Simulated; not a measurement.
# SiC/Be2C/Mg: a contact from a semiconductor to a metal, part 4 of 5

Aim: where the metal's Fermi level sits in the semiconductor's gap in SiC/Be2C/Mg, and what the stack passes. The semiconductor is SiC zinc blende(111), undoped, with its far face capped by hydrogen, and the metal is Mg hcp(0001), with Be2C fluorite(111) between them (whole trilayers). After relaxation the nearest pair at the metal is Mg–Be at 2.93 Å, at a slant. The common net has a side of 3.062 Å, which strains the semiconductor by -1.1 %, the layer between by +0.0 % and the metal by -4.0 %, against typed lattice constants near PBE's. The first steps treat the bulk crystals alone.

PBE DFT, plane waves, PAW files (the session's first sound run).

So far. Step 4 (Relaxing the interfaces): The largest force component on a free atom ends at 0.013 eV/Å. At one or more of this run's solves the program warned of density in the dipole ramp over its bound, where dipole, forces and levels can be off. Step 5 (T(E) from the semiconductor into the metal, atomic …): The semiconductor's channels close between -0.90 and +0.45 eV. In the worse lead the potential repeats within 12 meV, which the program lets pass.

### Step 6. The contact's transmission, atomic planes in the barrier 9, gap between the electrodes 10.85 Å

Level of this step: PBE DFT, plane waves, PAW files; ballistic transmission by layer matching between semi-infinite leads.

System of this step: SiC/Be2C/Mg. The cell holds 36 atoms: 10 C, 7 Si, 6 Be, 12 Mg and 1 H. Its edges and angles: a = 3.062 Å, b = 3.062 Å, c = 70.905 Å, α = 90.0°, β = 90.0°, γ = 120.0°. Regions: left electrode, 14 atoms (7 C and 7 Si); barrier, 9 atoms (6 Be and 3 C); right electrode, 12 atoms (12 Mg). Vacuum lies along c.

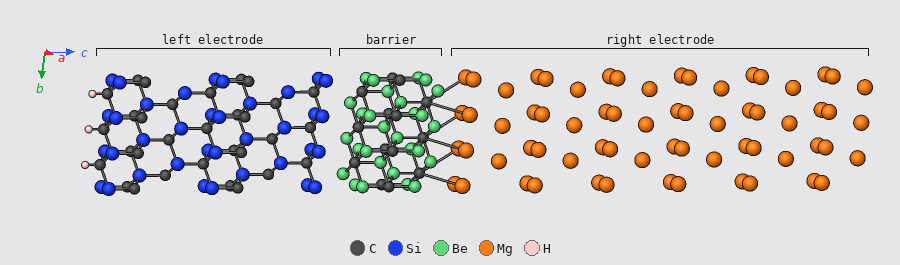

The cell of this step (carbon dark grey, silicon blue, beryllium green, magnesium orange, hydrogen pink). Bonds to atoms that aren't drawn are left out. 1×3×1 cells are drawn. Some periodic images of atoms are drawn too.

A thicker layer between them.

Contents of input.yaml:

```yaml
crystal:
  lattice:
    - [3.062, 0.0, 0.0]
    - [-1.531, 2.6517697864, 0.0]
    - [0.0, 0.0, 70.9053219166]
  atoms:
    - { symbol: C, position: [0.66666667, 0.33333333, 0.1142368412] }
    - { symbol: Si, position: [0.0, 0.0, 0.1232697279] }
    - { symbol: C, position: [0.0, 0.0, 0.1499832144] }
    - { symbol: Si, position: [0.33333333, 0.66666667, 0.1590161011] }
    - { symbol: C, position: [0.33333333, 0.66666667, 0.1857295877] }
    - { symbol: Si, position: [0.66666667, 0.33333333, 0.1947624743] }
    - { symbol: C, position: [0.66666667, 0.33333333, 0.2214759609] }
    - { symbol: Si, position: [0.0, 0.0, 0.2305088476] }
    - { symbol: C, position: [0.0, 0.0, 0.2572223342] }
    - { symbol: Si, position: [0.33333333, 0.66666667, 0.2662552208] }
    - { symbol: C, position: [0.33333333, 0.66666667, 0.2929687074] }
    - { symbol: Si, position: [0.66666667, 0.33333333, 0.3020015941] }
    - { symbol: C, position: [0.66666667, 0.33333333, 0.3288317368] }
    - { symbol: Si, position: [0.0, 0.0, 0.3376436638] }
    - { symbol: Be, position: [0.33333333, 0.66666667, 0.3705954455] }
    - { symbol: C, position: [0.66666667, 0.33333333, 0.3788652097] }
    - { symbol: Be, position: [0.0, 0.0, 0.3869361333] }
    - { symbol: Be, position: [0.66666667, 0.33333333, 0.405613446] }
    - { symbol: C, position: [0.0, 0.0, 0.4142783889] }
    - { symbol: Be, position: [0.33333333, 0.66666667, 0.4228637606] }
    - { symbol: Be, position: [0.0, 0.0, 0.4413591643] }
    - { symbol: C, position: [0.33333333, 0.66666667, 0.4498129327] }
    - { symbol: Be, position: [0.66666667, 0.33333333, 0.4576788289] }
    - { symbol: Mg, position: [0.0, 0.0, 0.4907017862] }
    - { symbol: Mg, position: [0.66666667, 0.33333333, 0.5285218551] }
    - { symbol: Mg, position: [0.0, 0.0, 0.5658071502] }
    - { symbol: Mg, position: [0.66666667, 0.33333333, 0.6030815562] }
    - { symbol: Mg, position: [0.0, 0.0, 0.6403559622] }
    - { symbol: Mg, position: [0.66666667, 0.33333333, 0.6776303681] }
    - { symbol: Mg, position: [0.0, 0.0, 0.7149047741] }
    - { symbol: Mg, position: [0.66666667, 0.33333333, 0.75217918] }
    - { symbol: Mg, position: [0.0, 0.0, 0.789453586] }
    - { symbol: Mg, position: [0.66666667, 0.33333333, 0.826727992] }
    - { symbol: Mg, position: [0.0, 0.0, 0.8640023979] }
    - { symbol: Mg, position: [0.66666667, 0.33333333, 0.9012768039] }
    - { symbol: H, position: [0.66666667, 0.33333333, 0.0987231961] }
kpoints:
  mp_grid: { grid: [12, 12, 1] }
scf:
  occupations: { method: fermi_dirac, width: 0.1 }
  max_iter: 150
hamiltonian:
  xc: pbe
efield:
  axis: 3
  dipole_correction: true
output:
  transmission:
    kmesh: [18, 18]
    e_range: [-2.5, 2.5]
    de: 0.05
    leads: [[5, 7], [29, 31]]
  dos: { projected: true, e_range: [-6, 5], de: 0.05 }
  write_potential: true
  write_density: true
  volumetric_format: npy
```

On the command line:

```bash
> dft run input.yaml --threads 4 --pin off --max-ram 10240MiB --backend cpu --events-out ev --progress --plain --runs-dir out
```

Numbers of over 12 decimals in the logs are rounded to 6 here.

What it wrote:

```text
[...]
Crystal: 36 atoms, lattice volume = 575.731 Å³
Basis set: ecut = 420 eV, 11193 PW (Γ)
Bands: 137, of which v1, the nominal top of the filled ones, is band 101 counted from 1 (100 counted from 0)
Symmetry: 6 space group operations
[...]
k-points: 19 of 144 (time reversal used)
[...]
SCF iter   1: F=—  HF=-30620.060292 eV  |F-HF|=—  |Δ(HF+E_count)|=         —  Δρ=4.17e-3  dr2=7.85e0  ethr=1.77e-3  p=-0.082 e·Å  D=-2.58e-2 V/Å  ΔV_dip=1.83 eV  dr2_dipole=1.56e0  V_vac-E_F(+/−)=3.67/1.90 eV  ⟨swp⟩=10.5  Hψ=14648  notcnv=0  defer=236
[...]
SCF iter  14: F=-30619.942094 eV  HF=-30619.942094 eV  |F-HF|=7.55e-8  |Δ(HF+E_count)|=   1.40e-8  Δρ=1.35e-6  dr2=6.11e-8  ethr=4.98e-11  p=-0.018 e·Å  D=-5.79e-3 V/Å  ΔV_dip=0.41 eV  dr2_dipole=2.09e-8  V_vac-E_F(+/−)=3.62/3.27 eV  ⟨swp⟩=19.0  Hψ=14922  notcnv=0
[...]
SCF 1 converged in 14 iterations: F = -30619.942094 eV  dr2 = 6.11e-8
[...]
transmission: 213 of 2109 steps passed
transmission: 423 of 2109 steps passed
[...]
transmission: 2109 of 2109 steps passed
[...]
SCF converged after 14 iterations
Free energy (F): -30619.942094 eV
[...]
Internal energy: -30619.703733 eV  (E = F + TS)
E sigma→0 (E₀):  -30619.822914 eV
Entropy (-TS):   -0.238361 eV (-6.621 meV/atom)
Fermi energy:    5.737536 eV
Dipole field:    D = -0.005677 V/Å  (p = -0.018064 e·Å, saw-weighted, corrected)
Work function:   Φ+ = 3.6205 eV (in doubt: plateau slope 3.9e-1 eV/Å)   Φ− = 3.2754 eV
[...]
--- Band table (eV; the first three rows and the last of 19) ---
  k-point 0: bands = [... 97 lower, 5.0739, 5.0739, 5.1296, 5.7199, 5.7199, 5.8917, 6.6133, 7.0328, ... 32 higher]
  k-point 1: bands = [... 97 lower, 4.8125, 4.8581, 5.1907, 5.2611, 5.5450, 6.0103, 6.6855, 7.0705, ... 32 higher]
  k-point 2: bands = [... 97 lower, 4.4385, 4.6264, 4.8925, 5.0686, 5.5858, 6.3453, 6.7144, 7.2990, ... 32 higher]
  k-point 18: bands = [... 97 lower, 5.6902, 5.7249, 5.7557, 5.8522, 5.8867, 6.0156, 6.0324, 6.0416, ... 32 higher]
--- Transmission ---
  basis      : 73 plane waves across, 57 finite elements along
  points     : 37, standing for a mesh of 18 x 18
[...]
channels       : 0.000000e0 a spin
[...]
slowest decay  : 0.1662 /Å at (0.5000, 0.0000)
[...]
channels       : 9.290123e-1 a spin
[...]
slowest decay  : 0.0158 /Å at (0.2778, 0.0556)
  junction   : crystal 0 to crystal 1, 16.97 to 46.03 Å
    transmission   : 0.000000e0 a spin
[...]
```

Elapsed: 3.4 min, on 4 threads of Arm Neoverse V1, shared host; peak memory 2.8 GiB.

This step gave:

```
free energy                      : -30619.9421 eV
Fermi energy                     : 5.738 eV
potential step in the lower lead : 14.1 meV
potential step in the upper lead : 6.2 meV
```

One spin. Transmission, zone mean against energy, zero at the Fermi level:

| energy (eV) | transmission, zone mean |
| --- | --- |
| -2.5000 | 0.291 |
| -2.4000 | 0.304 |
| -2.2500 | 0.283 |
| -2.0000 | 0.205 |
| -1.7500 | 0.140 |
| -1.5000 | 0.132 |
| -1.2500 | 0.0574 |
| -1.0000 | 0.00650 |
| -0.7500 | 0 |
| -0.5000 | 0 |
| -0.2500 | 0 |
| 0.0000 | 0 |
| 0.2500 | 0 |
| 0.5000 | 1.5e-4 |
| 0.7500 | 0.00143 |
| 1.0000 | 0.00350 |
| 1.2500 | 0.00659 |
| 1.5000 | 0.0105 |
| 1.7500 | 0.0175 |
| 2.0000 | 0.0267 |
| 2.2500 | 0.0402 |
| 2.5000 | 0.0442 |

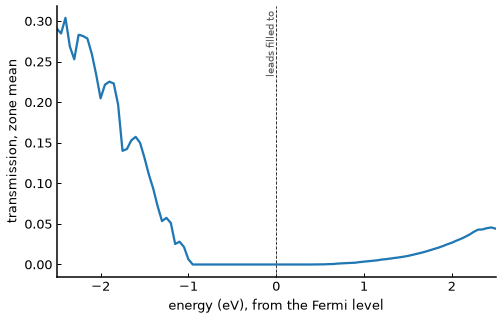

Transmission, zone mean, plotted against energy.

One spin. Open channels, zone mean against energy, zero at the Fermi level:

| energy (eV) | lower lead | upper lead |
| --- | --- | --- |
| -2.5000 | 1.48 | 0.818 |
| -2.2500 | 1.35 | 0.873 |
| -2.0000 | 1.05 | 0.898 |
| -1.7500 | 0.75 | 0.910 |
| -1.5000 | 0.491 | 0.910 |
| -1.2500 | 0.306 | 0.985 |
| -1.0000 | 0.0617 | 1.04 |
| -0.7500 | 0 | 0.929 |
| -0.5000 | 0 | 0.799 |
| -0.2500 | 0 | 0.799 |
| 0.0000 | 0 | 0.929 |
| 0.2500 | 0 | 0.929 |
| 0.5000 | 0.00926 | 1.01 |
| 0.7500 | 0.0648 | 1.34 |
| 1.0000 | 0.120 | 1.29 |
| 1.2500 | 0.176 | 1.25 |
| 1.5000 | 0.25 | 1.29 |
| 1.7500 | 0.343 | 1.27 |
| 2.0000 | 0.361 | 1.24 |
| 2.2500 | 0.509 | 1.37 |
| 2.5000 | 0.602 | 1.50 |

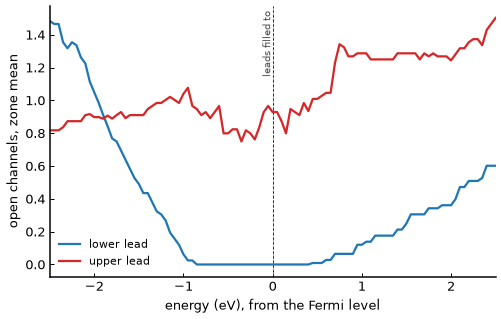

Open channels, zone mean against energy.

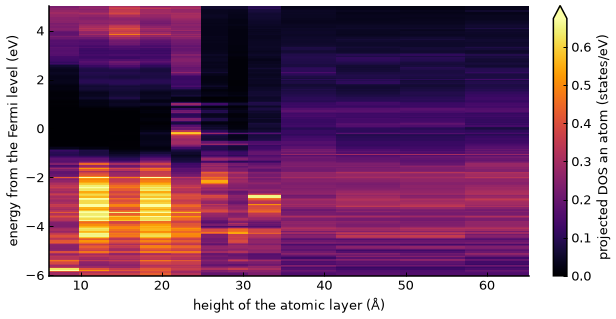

Projected DOS an atom over height of the atomic layer and energy from the Fermi level. Layers: H C Si C Si C Si C Si C Si C Si C Si Be C Be Be C Be Be C Be Mg Mg Mg Mg Mg Mg Mg Mg Mg Mg Mg Mg; projections on atoms miss part of the total, and the computed bands can run out at the top of the range; a column is the mean of 3 neighbouring layers, the last of those left over.

The semiconductor's channels close between -0.90 and +0.45 eV. In the worse lead the potential repeats within 14 meV, which the program lets pass. At one or more of this run's solves the program warned of density in the dipole ramp over its bound, where dipole, forces and levels can be off.

### Step 7. The contact's transmission, atomic planes in the barrier 12, gap between the electrodes 13.39 Å

System of this step: SiC/Be2C/Mg. The cell holds 39 atoms: 11 C, 7 Si, 8 Be, 12 Mg and 1 H. Cell: a = 3.062 Å, b = 3.062 Å, c = 73.440 Å, α = 90.0°, β = 90.0°, γ = 120.0°. Regions: left electrode, 14 atoms (7 C and 7 Si); barrier, 12 atoms (8 Be and 4 C); right electrode, 12 atoms (12 Mg). Vacuum lies along c.

A thicker layer between them.

Contents of input.yaml:

```yaml
crystal:
  lattice:
    - [3.062, 0.0, 0.0]
    - [-1.531, 2.6517697864, 0.0]
    - [0.0, 0.0, 73.4398835809]
  atoms:
    - { symbol: C, position: [0.66666667, 0.33333333, 0.1102942925] }
    - { symbol: Si, position: [0.0, 0.0, 0.1190154356] }
    - { symbol: C, position: [0.0, 0.0, 0.1448069848] }
    - { symbol: Si, position: [0.33333333, 0.66666667, 0.1535281279] }
    - { symbol: C, position: [0.33333333, 0.66666667, 0.179319677] }
    - { symbol: Si, position: [0.66666667, 0.33333333, 0.1880408201] }
    - { symbol: C, position: [0.66666667, 0.33333333, 0.2138323693] }
    - { symbol: Si, position: [0.0, 0.0, 0.2225535124] }
    - { symbol: C, position: [0.0, 0.0, 0.2483450615] }
    - { symbol: Si, position: [0.33333333, 0.66666667, 0.2570662047] }
    - { symbol: C, position: [0.33333333, 0.66666667, 0.2828577538] }
    - { symbol: Si, position: [0.66666667, 0.33333333, 0.2915788969] }
    - { symbol: C, position: [0.66666667, 0.33333333, 0.3174830762] }
    - { symbol: Si, position: [0.0, 0.0, 0.3259908855] }
    - { symbol: Be, position: [0.33333333, 0.66666667, 0.3578054332] }
    - { symbol: C, position: [0.66666667, 0.33333333, 0.3657897909] }
    - { symbol: Be, position: [0.0, 0.0, 0.3735821703] }
    - { symbol: Be, position: [0.66666667, 0.33333333, 0.3916148904] }
    - { symbol: C, position: [0.0, 0.0, 0.3999807883] }
    - { symbol: Be, position: [0.33333333, 0.66666667, 0.4082698612] }
    - { symbol: Be, position: [0.0, 0.0, 0.4261269504] }
    - { symbol: C, position: [0.33333333, 0.66666667, 0.4344928482] }
    - { symbol: Be, position: [0.66666667, 0.33333333, 0.4427819211] }
    - { symbol: Be, position: [0.33333333, 0.66666667, 0.4606390103] }
    - { symbol: C, position: [0.66666667, 0.33333333, 0.4688010218] }
    - { symbol: Be, position: [0.0, 0.0, 0.4763954497] }
    - { symbol: Mg, position: [0.33333333, 0.66666667, 0.5082787167] }
    - { symbol: Mg, position: [0.0, 0.0, 0.5447935371] }
    - { symbol: Mg, position: [0.33333333, 0.66666667, 0.5807920399] }
    - { symbol: Mg, position: [0.0, 0.0, 0.6167800293] }
    - { symbol: Mg, position: [0.33333333, 0.66666667, 0.6527680188] }
    - { symbol: Mg, position: [0.0, 0.0, 0.6887560082] }
    - { symbol: Mg, position: [0.33333333, 0.66666667, 0.7247439976] }
    - { symbol: Mg, position: [0.0, 0.0, 0.760731987] }
    - { symbol: Mg, position: [0.33333333, 0.66666667, 0.7967199765] }
    - { symbol: Mg, position: [0.0, 0.0, 0.8327079659] }
    - { symbol: Mg, position: [0.33333333, 0.66666667, 0.8686959553] }
    - { symbol: Mg, position: [0.0, 0.0, 0.9046839448] }
    - { symbol: H, position: [0.66666667, 0.33333333, 0.0953160552] }
kpoints:
  mp_grid: { grid: [12, 12, 1] }
scf:
  occupations: { method: fermi_dirac, width: 0.1 }
  max_iter: 150
hamiltonian:
  xc: pbe
efield:
  axis: 3
  dipole_correction: true
output:
  transmission:
    kmesh: [18, 18]
    e_range: [-2.5, 2.5]
    de: 0.05
    leads: [[5, 7], [32, 34]]
  dos: { projected: true, e_range: [-6, 5], de: 0.05 }
  write_potential: true
  write_density: true
  volumetric_format: npy
```

What it wrote:

```text
[...]
Crystal: 39 atoms, lattice volume = 596.311 Å³
Basis set: ecut = 420 eV, 11597 PW (Γ)
Bands: 144, of which v1, the nominal top of the filled ones, is band 105 counted from 1 (104 counted from 0)
Symmetry: 6 space group operations
[...]
k-points: 19 of 144 (time reversal used)
[...]
points     : 37, standing for a mesh of 18 x 18
[...]
channels       : 0.000000e0 a spin
[...]
slowest decay  : 0.1660 /Å at (0.5000, 0.0000)
[...]
channels       : 9.290123e-1 a spin
[...]
slowest decay  : 0.0158 /Å at (0.2778, 0.0556)
  junction   : crystal 0 to crystal 1, 16.97 to 48.56 Å
    transmission   : 0.000000e0 a spin
[...]
[key lines of the parts left out:]
SCF converged after 15 iterations
Free energy (F): -31057.104497 eV
Fermi energy:    5.866629 eV
Dipole field:    D = -0.005463 V/Å  (p = -0.018003 e·Å, saw-weighted, corrected)
Work function:   Φ+ = 3.6007 eV (in doubt: plateau slope 5.1e-1 eV/Å)   Φ− = 3.2756 eV (in doubt: plateau slope 1.2e-2 eV/Å)
```

Run time: 3.7 min. Hardware: 4 threads; peak memory 3 GiB; 15 min of CPU time.

One spin. The transmission, zone mean by energy, zero at the Fermi level:

| energy (eV) | transmission, zone mean |
| --- | --- |
| -2.5000 | 0.356 |
| -2.2500 | 0.286 |
| -2.0000 | 0.184 |
| -1.7500 | 0.144 |
| -1.5000 | 0.115 |
| -1.2500 | 0.0482 |
| -1.0000 | 6.4e-4 |
| -0.7500 | 0 |
| -0.5000 | 0 |
| -0.2500 | 0 |
| 0.0000 | 0 |
| 0.2500 | 0 |
| 0.5000 | 4.7e-5 |
| 0.7500 | 5.4e-4 |
| 1.0000 | 0.00148 |
| 1.2500 | 0.00328 |
| 1.5000 | 0.00626 |
| 1.7500 | 0.0138 |
| 2.0000 | 0.0292 |
| 2.2500 | 0.0546 |
| 2.5000 | 0.0680 |

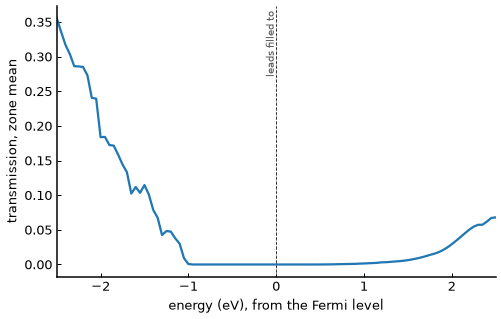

Transmission, zone mean, plotted against energy.

The semiconductor's channels close between -0.90 and +0.45 eV. In the worse lead the potential repeats within 14 meV, which the program lets pass. At one or more of this run's solves the program warned of density in the dipole ramp over its bound, where dipole, forces and levels can be off.

### Step 8. Side by side

Times are for 4 threads of Arm Neoverse V1, shared host. Results by setting:

| no. | gap between the electrodes (Å) | potential step in the lower lead (meV) | time | memory (GiB) |
| --- | --- | --- | --- | --- |
| 1 | 8.32 | 12.5 | 3.2 min | 2.6 |
| 2 | 10.85 | 14.1 | 3.4 min | 2.8 |
| 3 | 13.39 | 14.5 | 3.7 min | 3.0 |

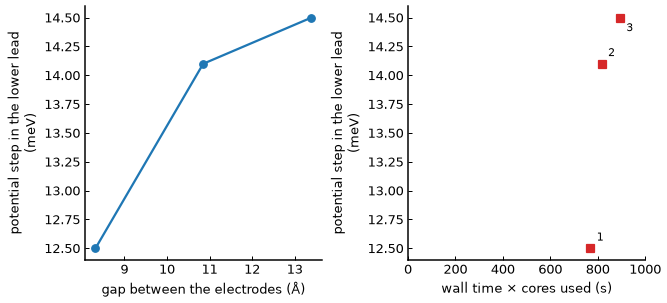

The series as plots; the last panel sets the first result against cost, with the runs numbered as in the table.

The runs together. Table of transmission, zone mean by energy, zero at the Fermi level:

| energy (eV) | 8.32 | 10.85 | 13.39 |
| --- | --- | --- | --- |
| -2.5000 | 0.324 | 0.291 | 0.356 |
| -2.4000 | 0.348 | 0.304 | 0.317 |
| -2.2500 | 0.379 | 0.283 | 0.286 |
| -2.0000 | 0.298 | 0.205 | 0.184 |
| -1.7500 | 0.179 | 0.140 | 0.144 |
| -1.5000 | 0.119 | 0.132 | 0.115 |
| -1.2500 | 0.0642 | 0.0574 | 0.0482 |
| -1.0000 | 0.00541 | 0.00650 | 6.4e-4 |
| -0.7500 | 0 | 0 | 0 |
| -0.5000 | 0 | 0 | 0 |
| -0.2500 | 0 | 0 | 0 |
| 0.0000 | 0 | 0 | 0 |
| 0.2500 | 0 | 0 | 0 |
| 0.5000 | 4.4e-4 | 1.5e-4 | 4.7e-5 |
| 0.7500 | 0.00481 | 0.00143 | 5.4e-4 |
| 1.0000 | 0.0128 | 0.00350 | 0.00148 |
| 1.2500 | 0.0203 | 0.00659 | 0.00328 |
| 1.5000 | 0.0242 | 0.0105 | 0.00626 |
| 1.7500 | 0.0374 | 0.0175 | 0.0138 |
| 2.0000 | 0.0515 | 0.0267 | 0.0292 |
| 2.2500 | 0.0705 | 0.0402 | 0.0546 |
| 2.5000 | 0.0766 | 0.0442 | 0.0680 |

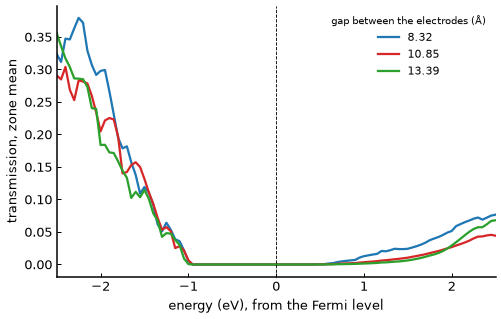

Transmission, zone mean, plotted against energy.

(Continued in part 5 of 5.)

[Logs are printed without paths, hosts, clocks, repeated set-up lines and the standing remarks that a program may print on its own settings, such as how far it seeks lower states.]

[Hosts, paths, dates, database ids (printed as entryN), source tags and the programs' standing remarks are cut or masked in the printed files.]
